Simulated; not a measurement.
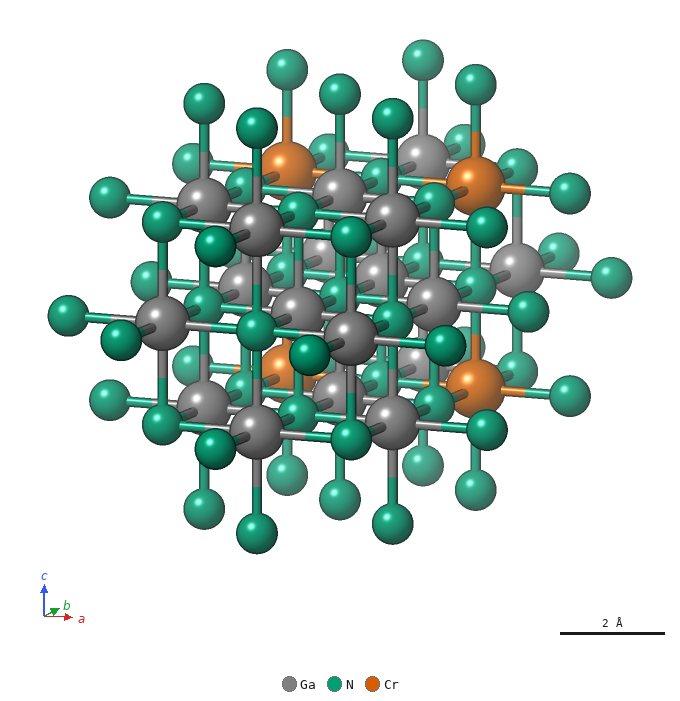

Fig. 1: The structure (ball-and-stick view of the cell of the calculation, seen slightly off an axis; bonded neighbours outside the cell are drawn too).

# CrGa$_{7}$N$_{8}$: single-point calculation

System: CrGa$_{7}$N$_{8}$ (defect cell, 16 atoms in the cell).
Method: DFT, LDA+U, PAW, plane waves, scalar-relativistic, Ueff = 3.7 eV on Cr atom 14 d, spin-polarised.

It belongs to a series of runs on one base structure; here: whole orbital fillings typed (Cr14 4 up 0 down), symmetry off, plain SCF. Figures and captions count atoms from 1; the log counts them from 0 in places.

Input file:
```yaml
crystal:
  lattice:
    - [3.985, 0.0, 0.0]
    - [0.0, 7.97, 0.0]
    - [0.0, 0.0, 3.985]
  atoms:
    - { symbol: Ga, position: [0.5, 0.0, 0.0] }
    - { symbol: Ga, position: [0.5, 0.5, 0.0] }
    - { symbol: "N", position: [0.0, 0.0, 0.0] }
    - { symbol: "N", position: [0.0, 0.5, 0.0] }
    - { symbol: Ga, position: [0.5, 0.25, 0.5] }
    - { symbol: Ga, position: [0.5, 0.75, 0.5] }
    - { symbol: "N", position: [0.0, 0.25, 0.5] }
    - { symbol: "N", position: [0.0, 0.75, 0.5] }
    - { symbol: Ga, position: [0.0, 0.0, 0.5] }
    - { symbol: Ga, position: [0.0, 0.5, 0.5] }
    - { symbol: "N", position: [0.5, 0.0, 0.5] }
    - { symbol: "N", position: [0.5, 0.5, 0.5] }
    - { symbol: Ga, position: [0.0, 0.25, 0.0] }
    - { symbol: Cr, position: [0.0, 0.75, 0.0], spin: 3.0 }
    - { symbol: "N", position: [0.5, 0.25, 0.0] }
    - { symbol: "N", position: [0.5, 0.75, 0.0] }
  symmetry: { detect: false, time_reversal: true }
magnetization:
  spin_polarized: true
hamiltonian:
  xc: lda
  pseudopotentials: { kind: paw }
  hubbard:
    sites:
      - { site: 13, l: d, u_eff: 3.7, starting_ns: [{ spin: up, occupation_matrix: s13up }, { spin: down, occupation_matrix: s13down }] }
    occupation_matrices:
      s13up:
        matrix:
          - [0.526078, -0.162568, -0.413517, 0.09791, 0.205689]
          - [-0.162568, 0.944233, -0.141848, 0.033586, 0.070557]
          - [-0.413517, -0.141848, 0.639187, 0.085431, 0.179472]
          - [0.09791, 0.033586, 0.085431, 0.979771, -0.042494]
          - [0.205689, 0.070557, 0.179472, -0.042494, 0.910727]
      s13down:
        matrix:
          - [1.0e-06, 0.0, 0.0, 0.0, 0.0]
          - [0.0, 1.0e-06, 0.0, 0.0, 0.0]
          - [0.0, 0.0, 1.0e-06, 0.0, 0.0]
          - [0.0, 0.0, 0.0, 1.0e-06, 0.0]
          - [0.0, 0.0, 0.0, 0.0, 1.0e-06]
basis:
  ecutwfc: 420
kpoints:
  mp_grid: { grid: [2, 1, 2] }
scf:
  occupations: { method: fermi_dirac, width: 0.01 }
  lower_state_search: "off"
  max_iter: 200
output:
  forces: true
  stress: true
```

Command:
```bash
dft run input.yaml --threads 4 --pin off --max-ram 9216MiB --backend cpu --events-out ev --progress --plain --runs-dir out
```

Log:
```
Ga: projections on atomic orbitals take those of the free atom [Ar] 3d10 4s2 4p1, of charge +0.00 (hamiltonian.pseudopotentials.projection_atoms); the dataset's partial waves leave at most 1.1e-6 of an orbital's norm unspanned inside its sphere
N: projections on atomic orbitals take those of the free atom [He] 2s2 2p3, of charge +0.00 (hamiltonian.pseudopotentials.projection_atoms); the dataset's partial waves leave at most 9.3e-9 of an orbital's norm unspanned inside its sphere
Cr: projections on atomic orbitals take those of the free atom [Ne] 3s2 3p6 3d5 4s1, of charge +0.00 (hamiltonian.pseudopotentials.projection_atoms); the dataset's partial waves leave at most 7.0e-7 of an orbital's norm unspanned inside its sphere
Engine: dft, x86_64-unknown-linux-gnu
Pseudopotentials: kind: paw
Pseudopotential: Ga, paw, valence charge 13, recommended cutoff 420 eV (normal), Ga.paw
Pseudopotential: N, paw, valence charge 5, recommended cutoff 420 eV (normal), N.paw
Pseudopotential: Cr, paw, valence charge 14, recommended cutoff 420 eV (normal), Cr.paw
Functional definition: SPW92
  exchange = slater_x
  correlation = pw_c
Crystal: 16 atoms, lattice volume = 126.565 Å³
Basis set: ecut = 420 eV, 2475 PW (Γ)
Bands: 90, of which v1, the nominal top of the filled ones, is band 73 counted from 1 (72 counted from 0)
Symmetry: 1 space group operations
k-points: 4
Non-local potential: Ga, projectors of the file, l = 0: 2, l = 1: 2, l = 2: 3, l = 3: 1
Non-local potential: N, projectors of the file, l = 0: 2, l = 1: 2, l = 2: 1
Non-local potential: Cr, projectors of the file, l = 0: 3, l = 1: 2, l = 2: 3, l = 3: 1
PAW form: soft (Blöchl's): semilocal exchange-correlation on the pseudo side does not see the compensation charge
PAW frozen core: Ga, regenerated for the run's functional, and the local potential with it (the file was generated under x = pbe(κ = 0.804, μ = 0.2195149727645171), c = pbe(β = 0.06672455060314922))
PAW frozen core: N, regenerated for the run's functional, and the local potential with it (the file was generated under x = pbe(κ = 0.804, μ = 0.2195149727645171), c = pbe(β = 0.06672455060314922))
PAW frozen core: Cr, regenerated for the run's functional, and the local potential with it (the file was generated under x = pbe(κ = 0.804, μ = 0.2195149727645171), c = pbe(β = 0.06672455060314922))
PAW one-centre angular grid: Ga, 590 points (default); XC on 64 Gauss nodes
PAW one-centre angular grid: N, 110 points (default); XC on 64 Gauss nodes
PAW one-centre angular grid: Cr, 590 points (default); XC on 64 Gauss nodes
Initial density: superposition of atomic densities (chi_scale 0.1, normalization cell, long waves kept (reshape's long-wave potential 0.17 eV rms))
Starting moments: Σ|m| = 3 μB on 1 of 16 sites
Initial wavefunctions: pseudopotential atomic-orbital guess
Functional: x = slater, c = lda
SCF iter   1: F=—  HF=-32264.425828 eV  |F-HF|=—  |Δ(HF+E_count)|=         —  Δρ=7.37e-2 (↑7.37e-2 ↓7.00e-2)  dr2=2.14e1  dr2_m=3.44e-1  M=3.000 μB ∫|m|=3.294 μB  β_m=0.30  ethr=3.10e-3  ⟨swp⟩=6.0  Hψ=2441  notcnv=0  defer=21
preconditioner: auto → Resta (q_TF=auto, 2.791 Å⁻¹)  ε∞=5.7  [insulator: Δε(μ)=0.521 eV  Ē_g=17.855 eV  σ=0.010 eV  W_gap=1.00  n_scr=46 (ndim 8)  ℏωp=38.6 eV  f_vac=0.000  D(μ)=0.00/eV (n_scr^D=0)  ε∞_Penn≈5.7]
spin=Collinear: Resta preconditioning applied to the charge; magnetization (m = ρ↑ − ρ↓) channel mixes plain (no charge-response kernel on spin).
SCF iter   2: F=—  HF=-32260.019013 eV  |F-HF|=—  |Δ(HF+E_count)|=    4.41e0  Δρ=4.09e-2 (↑3.97e-2 ↓4.09e-2)  dr2=5.89e0  dr2_m=1.28e-1  M=3.000 μB ∫|m|=3.430 μB  β_m=1.00  ethr=3.10e-3  ⟨swp⟩=3.0  Hψ=1265  notcnv=0  defer=83
SCF iter   3: F=—  HF=-32258.848962 eV  |F-HF|=—  |Δ(HF+E_count)|=    1.17e0  Δρ=1.72e-2 (↑1.72e-2 ↓1.65e-2)  dr2=6.49e-1  dr2_m=9.25e-3  M=3.000 μB ∫|m|=3.561 μB  β_m=1.00  ethr=3.10e-3  ⟨swp⟩=3.1  Hψ=1168  notcnv=0  defer=83
SCF iter   4: F=—  HF=-32259.009169 eV  |F-HF|=—  |Δ(HF+E_count)|=   1.60e-1  Δρ=9.95e-3 (↑9.95e-3 ↓5.68e-3)  dr2=1.37e-1  dr2_m=1.74e-2  M=3.000 μB ∫|m|=3.501 μB  β_m=0.30  ethr=4.48e-4  ⟨swp⟩=3.1  Hψ=1395  notcnv=0  defer=88
SCF iter   5: F=—  HF=-32259.184267 eV  |F-HF|=—  |Δ(HF+E_count)|=   1.75e-1  Δρ=5.64e-3 (↑5.64e-3 ↓4.47e-3)  dr2=5.33e-2  dr2_m=6.70e-3  M=3.000 μB ∫|m|=3.525 μB  β_m=1.00  ethr=9.47e-5  ⟨swp⟩=3.5  Hψ=1404  notcnv=0  defer=88
SCF iter   6: F=—  HF=-32259.322588 eV  |F-HF|=—  |Δ(HF+E_count)|=   1.38e-1  Δρ=7.16e-3 (↑7.16e-3 ↓1.34e-3)  dr2=2.86e-2  dr2_m=1.45e-2  M=3.000 μB ∫|m|=3.383 μB  β_m=0.30  ethr=3.68e-5  ⟨swp⟩=2.9  Hψ=1023  notcnv=0  defer=87
SCF iter   7: F=—  HF=-32259.481278 eV  |F-HF|=—  |Δ(HF+E_count)|=   1.59e-1  Δρ=9.08e-3 (↑9.08e-3 ↓1.56e-3)  dr2=4.62e-2  dr2_m=2.20e-2  M=3.000 μB ∫|m|=3.318 μB  β_m=0.30  ethr=1.98e-5  ⟨swp⟩=2.5  Hψ=813  notcnv=0  defer=87
SCF iter   8: F=—  HF=-32259.611429 eV  |F-HF|=—  |Δ(HF+E_count)|=   1.30e-1  Δρ=9.97e-3 (↑9.97e-3 ↓2.28e-3)  dr2=6.86e-2  dr2_m=1.98e-2  M=3.000 μB ∫|m|=3.286 μB  β_m=0.30  ethr=1.98e-5  ⟨swp⟩=2.4  Hψ=786  notcnv=0  defer=87
SCF iter   9: F=—  HF=-32259.655568 eV  |F-HF|=—  |Δ(HF+E_count)|=   4.41e-2  Δρ=4.38e-3 (↑4.38e-3 ↓3.60e-3)  dr2=1.73e-2  dr2_m=1.07e-2  M=3.000 μB ∫|m|=3.271 μB  β_m=0.30  ethr=1.98e-5  ⟨swp⟩=3.6  Hψ=1387  notcnv=0  defer=87
SCF iter  10: F=—  HF=-32259.708449 eV  |F-HF|=—  |Δ(HF+E_count)|=   5.29e-2  Δρ=4.69e-3 (↑3.15e-3 ↓4.69e-3)  dr2=2.93e-2  dr2_m=7.06e-3  M=3.000 μB ∫|m|=3.254 μB  β_m=0.30  ethr=1.19e-5  ⟨swp⟩=2.5  Hψ=1426  notcnv=0  defer=91
Mixer restart at iter 10: flushing history
spin-set hold released at iteration 10 (site moments contracting): the magnetisation degrees of freedom join the quasi-Newton model from the next iteration; the mixer history was flushed
SCF iter  11: F=—  HF=-32259.731861 eV  |F-HF|=—  |Δ(HF+E_count)|=   2.34e-2  Δρ=3.21e-3 (↑2.97e-3 ↓3.21e-3)  dr2=1.02e-2  dr2_m=6.02e-3  M=3.000 μB ∫|m|=3.238 μB  β_m=0.65  ethr=1.19e-5  ⟨swp⟩=2.5  Hψ=1087  notcnv=0  defer=91
SCF iter  12: F=—  HF=-32259.784461 eV  |F-HF|=—  |Δ(HF+E_count)|=   5.26e-2  Δρ=1.64e-3 (↑1.64e-3 ↓1.23e-3)  dr2=3.92e-3  dr2_m=9.96e-4  M=3.000 μB ∫|m|=3.195 μB  β_m=0.69  ethr=7.02e-6  ⟨swp⟩=3.4  Hψ=1384  notcnv=0  defer=91
SCF iter  13: F=—  HF=-32259.788864 eV  |F-HF|=—  |Δ(HF+E_count)|=   4.40e-3  Δρ=9.44e-4 (↑9.44e-4 ↓2.99e-4)  dr2=9.80e-4  dr2_m=2.14e-4  M=3.000 μB ∫|m|=3.180 μB  β_m=0.78  ethr=2.70e-6  ⟨swp⟩=2.8  Hψ=1399  notcnv=0  defer=91
SCF iter  14: F=—  HF=-32259.789374 eV  |F-HF|=—  |Δ(HF+E_count)|=   5.10e-4  Δρ=3.94e-4 (↑3.94e-4 ↓2.64e-4)  dr2=4.06e-4  dr2_m=2.14e-5  M=3.000 μB ∫|m|=3.179 μB  β_m=0.73  ethr=6.76e-7  ⟨swp⟩=2.5  Hψ=1263  notcnv=0  defer=91
SCF iter  15: F=—  HF=-32259.789364 eV  |F-HF|=—  |Δ(HF+E_count)|=   9.89e-6  Δρ=1.21e-4 (↑1.21e-4 ↓3.30e-5)  dr2=1.05e-5  dr2_m=4.75e-6  M=3.000 μB ∫|m|=3.179 μB  β_m=0.86  ethr=2.80e-7  ⟨swp⟩=2.0  Hψ=1241  notcnv=0  defer=91
SCF iter  16: F=—  HF=-32259.789378 eV  |F-HF|=—  |Δ(HF+E_count)|=   1.40e-5  Δρ=4.35e-5 (↑4.35e-5 ↓1.79e-5)  dr2=1.77e-6  dr2_m=6.86e-7  M=3.000 μB ∫|m|=3.179 μB  β_m=0.90  ethr=7.25e-9  ⟨swp⟩=2.1  Hψ=1253  notcnv=0  defer=91
SCF iter  17: F=—  HF=-32259.789379 eV  |F-HF|=—  |Δ(HF+E_count)|=   1.07e-6  Δρ=1.48e-5 (↑1.38e-5 ↓1.48e-5)  dr2=5.25e-7  dr2_m=4.75e-8  M=3.000 μB ∫|m|=3.179 μB  β_m=0.78  ethr=1.22e-9  ⟨swp⟩=2.2  Hψ=1204  notcnv=0  defer=91
SCF iter  18: F=-32259.789378 eV  HF=-32259.789378 eV  |F-HF|=4.00e-8  |Δ(HF+E_count)|=   4.49e-7  Δρ=5.05e-6 (↑5.03e-6 ↓5.05e-6)  dr2=6.84e-8  dr2_m=9.25e-9  M=3.000 μB ∫|m|=3.180 μB  ethr=6.90e-11  ⟨swp⟩=3.2  Hψ=2638  notcnv=0
WARN: hamiltonian.hubbard: on 1 of 2 specified blocks the occupation matrix of this SCF's result fails the test of the specified filling. At site 13 ↑ (sites count from 0 in the list of atoms of the cell that this SCF solves) the least filled combination of the orbitals specified full has occupation 0.401, and the fullest combination of the orbitals specified empty has occupation 0.670; the filling counts as kept where the first is at least 0.75 and exceeds the second by more than 0.25. The state of this SCF's result may not hold the specified filling, though these bounds can also misjudge a state that does. This warning does not say which state is lower in energy, or whether the specified filling is a self-consistent state at all; see hamiltonian.hubbard.sites[].starting_ns, Limitations, and scf.initial_density.shell_occupations in the input reference
SCF 1 converged in 18 iterations: F = -32259.789378 eV  dr2 = 6.84e-8
  greatest PAW one-centre occupation: 1.000 electrons in one spin orbital (limit 2), on the Cr atom at site 13 (counted from 0), in its partial waves of l = 0
```

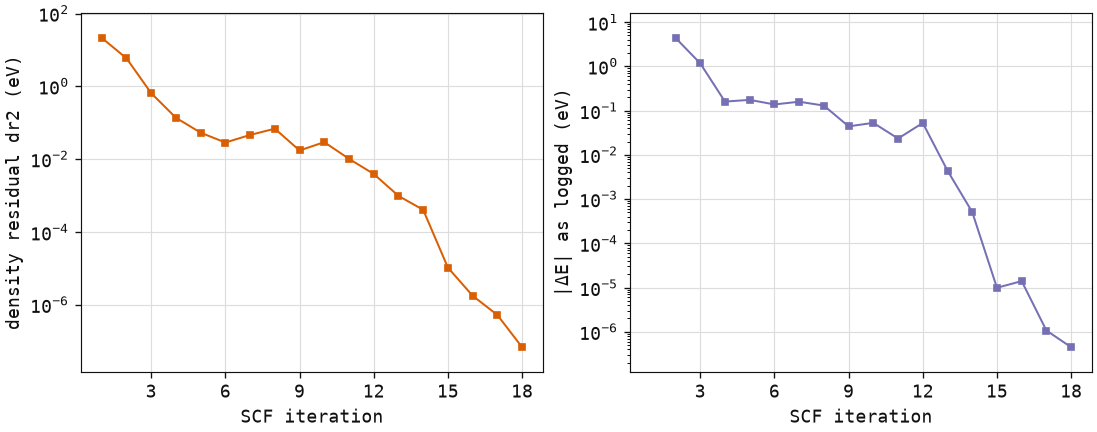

Fig. 2: Convergence of the self-consistent field: density residual dr2 and size of the energy change against the SCF iteration. The residual falls almost steadily, with no more than small rises.

```
SCF converged after 18 iterations
Magnetization: 3.0000 μB (74.0000 up, 71.0000 down)
Absolute magnetization: 3.1858 μB (∫|ρ↑−ρ↓|, with the PAW one-centre terms)
Spin contamination: 0.0224 ħ² per cell (⟨S²⟩ above its minimum at these occupations)
Per-site moments (μB) at R_I (Å): [(0.005063010843194689, 0.82190625), (0.005063010164642507, 0.8219062500000001), (-0.00027512055842664754, 0.82190625), (-0.00027511213683730894, 0.8219062500000001), (0.00018082483300153442, 0.8219062500000001), (0.009242297588278712, 0.82190625), (-0.004235296828089317, 0.8219062500000001), (0.016430512249911527, 0.82190625), (0.0050631285678253875, 0.82190625), (0.005063128074955711, 0.8219062500000001), (0.006778017320107349, 0.82190625), (0.006778021222927648, 0.8219062500000001), (-0.003279768447956293, 0.8219062500000001), (2.3580930358165575, 0.82190625), (-0.004235507387710431, 0.8219062500000001), (0.01643240470602495, 0.82190625)]
Free energy (F): -32259.789378 eV
Harris-Foulkes:  -32259.789378 eV  (|F-HF|=4.00e-8)
Internal energy: -32259.789378 eV  (E = F + TS)
E sigma→0 (E₀):  -32259.789378 eV
Fermi energy:    17.332773 eV
--- Per-component energies (eV) ---
  E_band       = 564.496176
  E_kinetic    = 2283.335199
  E_local      = -11941.292718  (includes V_loc(G=0)·N_el)
  E_nonlocal   = 3508.928982
  E_hartree    = 5669.640664
  E_xc         = -1115.727873
  E_vxc        = -1223.822859  (∫ρ·V_xc dr)
  E_hubbard    = 2.126360  (on-site DFT+U / exact-exchange correction)
  E_vhub       = -4.224092  (the Hubbard potential's part of the band-sum identity)
  E_paw        = -15537.806648  (= ΣΔE_a)
  E_vpaw       = -3397.720867  (= ΣTr[D̂ρ^β])
  E_aug_tail   = 0.001192  (compensation charges beyond the density's cutoff)
  E_ewald      = -15142.099373
  E_core_change = 13.104836  (= ΣΔE_core)
  E_smearing   = -0.000000  (= −TS)
  E_closure    = -0.000000  (closes the sum)
  Σ components = -32259.789378   (vs F -32259.789378, Δ=0.00e0)
--- Specified on-site occupations, and those of the state reported ---
  electrons in the specified blocks: 4.0000 specified, 4.5820 found
  site 13 (l=d) ↑: largest change of an orbital's occupation 0.7671; electrons 4.0000 specified, 3.7219 found; spectral distance 0.6772
  site 13 (l=d) ↓: largest change of an orbital's occupation 0.3028; electrons 0.0000 specified, 0.8602 found; spectral distance 0.4394
--- Forces (eV/Å), atoms counted from 1 ---
  atom   1  Ga    -0.00000124    -0.27160887    -0.00000013
  atom   2  Ga     0.00000123     0.27160887     0.00000013
  atom   3  N     -0.00002225     0.11298846     0.00001771
  atom   4  N      0.00002220    -0.11298841    -0.00001768
  atom   5  Ga    -0.00000000    -0.00000005     0.00000000
  atom   6  Ga     0.00000000     0.00000004    -0.00000001
  atom   7  N      0.00000010    -0.00000007    -0.00000002
  atom   8  N      0.00000003     0.00000009     0.00000001
  atom   9  Ga     0.00000095    -0.27161270     0.00000077
  atom  10  Ga    -0.00000096     0.27161269    -0.00000078
  atom  11  N      0.00000065     0.14154304    -0.00000084
  atom  12  N     -0.00000071    -0.14154303     0.00000084
  atom  13  Ga     0.00000001    -0.00000008     0.00000000
  atom  14  Cr     0.00000000     0.00000010     0.00000001
  atom  15  N      0.00000008    -0.00000009    -0.00000002
  atom  16  N      0.00000003     0.00000009    -0.00000001
  max |Σ_I F_I| component: 1.25e-7 eV/Å
--- Stress (GPa, compression-positive) ---
       50.242374      -0.000056      -0.000027
       -0.000038      49.742034       0.000053
        0.000084       0.000067      50.242427
  P = ⅓ Tr σ = 50.0756 GPa (500.756 kbar)
Occupation matrices written to [file]
```

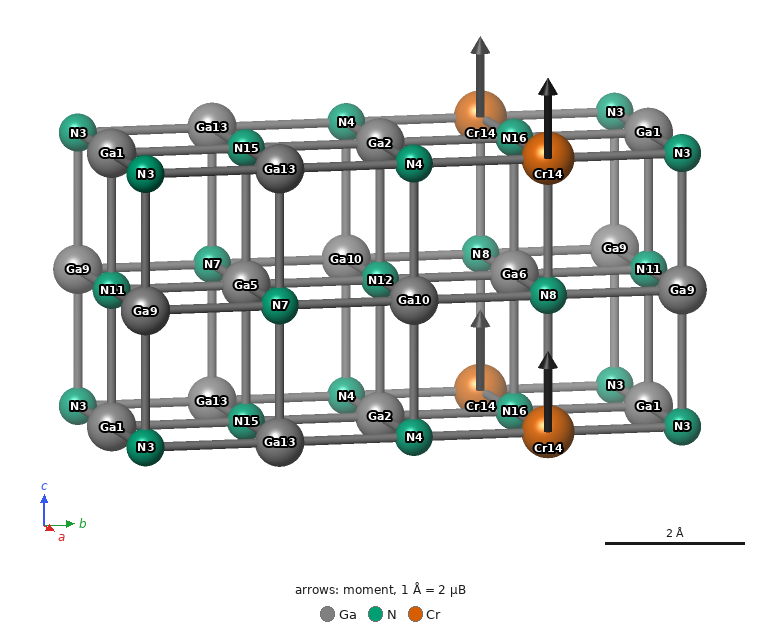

Fig. 3: Magnetic moments of the sites as black arrows (ball-and-stick view of the cell of the calculation, seen slightly off an axis; atoms are numbered from 1 in the order of the input); small moments hardly show. The run is collinear, so the axis drawn is arbitrary. Site moments: Cr14 (2.36 μB). They are counted near the atoms and needn't add up to the moment of the cell.

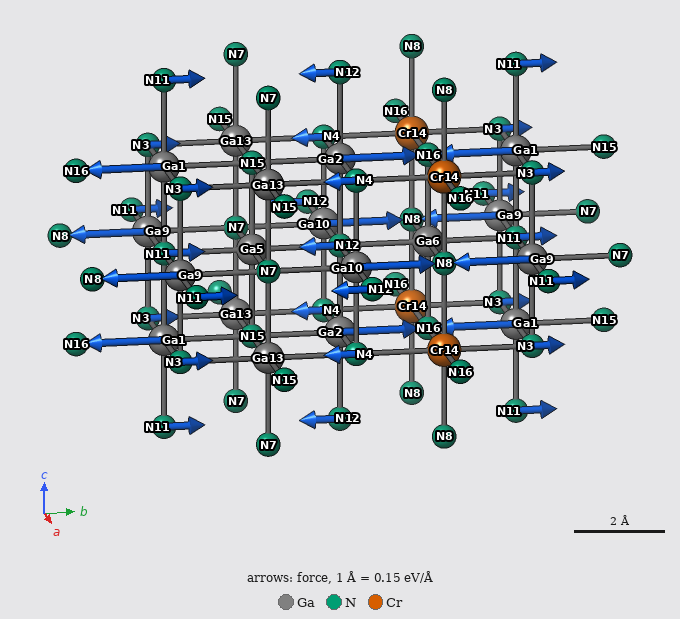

Fig. 4: Forces on the atoms as blue arrows (ball-and-stick view of the cell of the calculation, seen slightly off an axis; bonded neighbours outside the cell are drawn too; atoms are numbered from 1 in the order of the input). The largest act on Ga1, Ga2, Ga9, Ga10 (0.27 eV/Å); N11, N12 (0.14 eV/Å); N3, N4 (0.11 eV/Å). 

Summary:

| quantity | value |
| --- | --- |
| outcome | converged |
| electrons treated | 145 |
| free energy | −32259.7894 eV |
| Fermi energy | 17.333 eV |
| net moment of the cell | 3.00 μB |
| integrated absolute moment | 3.19 μB |
| pressure | 50.08 GPa |
| largest force (length of the vector) | 0.272 eV/Å |
| hardware | 4 threads of AMD EPYC (Zen 3), 192 GiB of memory available, shared host |
| wall time | 4.8 s (CPU time 16 s) |
| peak memory | 0.58 GiB |

Warnings of the run: the typed occupations were not kept. The k-point mesh is coarse for a cell of this size, so the results may not be converged.
